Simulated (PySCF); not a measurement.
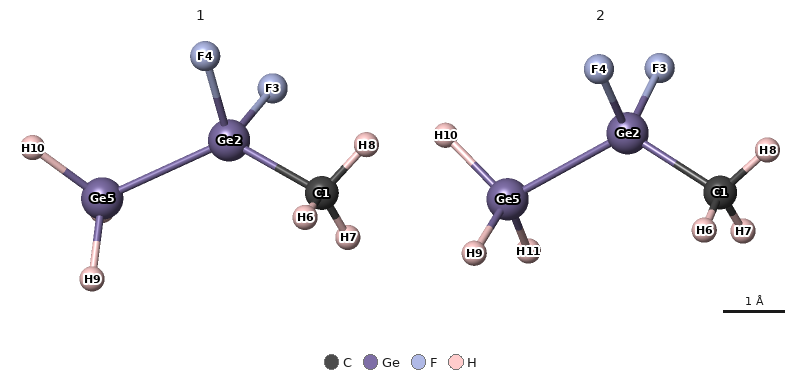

Two geometries of CH6F2Ge2, drawn at one scale. One is the start of a relaxation, the other its converged end. The picture is a ball-and-stick view, seen at a tilt.

The calculation used PBE0-D3(BJ)/def2-SVP geometry optimisation, gas phase in PySCF. 

Question: Which of the two is the end point?

Answer: Structure 2 is the relaxed one. The start comes from GFN2-xTB. Its atoms were then displaced at random by about 0.01 Å. H11 moves most after the best rigid fit: 0.86 Å. By element the largest moves are H 0.86 Å, F 0.46 Å, C 0.17 Å, Ge 0.16 Å. Near-neighbour distances that change, for instance: Ge5–H9 1.483 → 1.537 Å, C1–Ge2 1.983 → 1.930 Å, Ge5–H10 1.484 → 1.534 Å, Ge2–F3 1.778 → 1.743 Å. Bond angles that change, for instance: C1–Ge2–Ge5 129.2° → 122.2°, F3–Ge2–F4 98.5° → 103.6°, C1–Ge2–F3 103.8° → 107.4°. Among other motions, groups turn about Ge2–Ge5 by about 45°. After 16 geometry steps the energy has fallen by 21.8 kJ/mol. The run took 3.6 min on 1 thread of Arm Neoverse V2, on a shared host.
